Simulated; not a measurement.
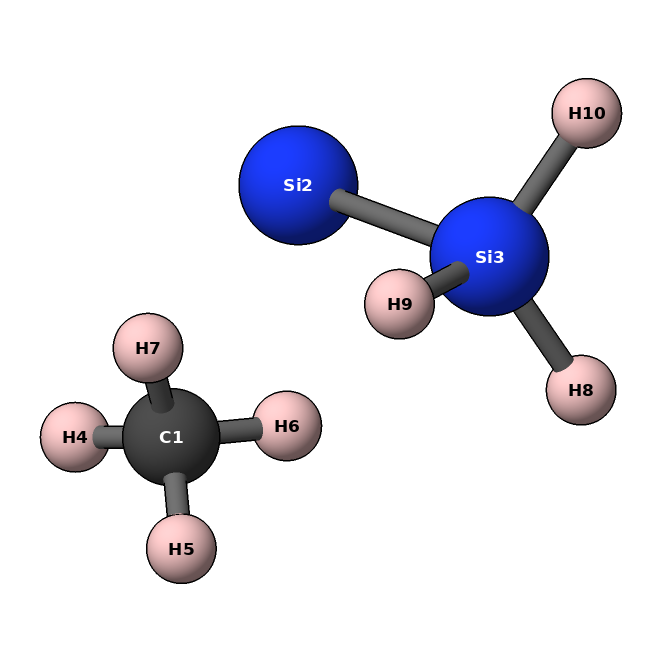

The questions are on Mulliken charges. Charge +1, singlet. Computed geometry: PBE0-D4/def2-TZVP optimisation. No frequency run is at hand to confirm it as a minimum. Properties computed with RKS PBE0-D4/def2-TZVP.

Which atom carries the highest charge (most positive or least negative)?

Answer. Si2 (0.40 e).

And the lowest?

Answer. C1 (−0.45 e).

List the Mulliken charges.

```tsv
atom	value (e)
C1	−0.45
Si2	0.40
Si3	−0.01
H4	0.23
H5	0.23
H6	0.20
H7	0.20
H8	0.07
H9	0.06
H10	0.07
```

Mulliken values depend strongly on the basis set and can even reverse the polarity of a bond.

Timing: the PBE0-D4/def2-TZVP run behind this (10 atoms in its input) took 27 s of wall time on 2 threads of Arm Neoverse V2. The host was shared with other jobs. The program was a development build.
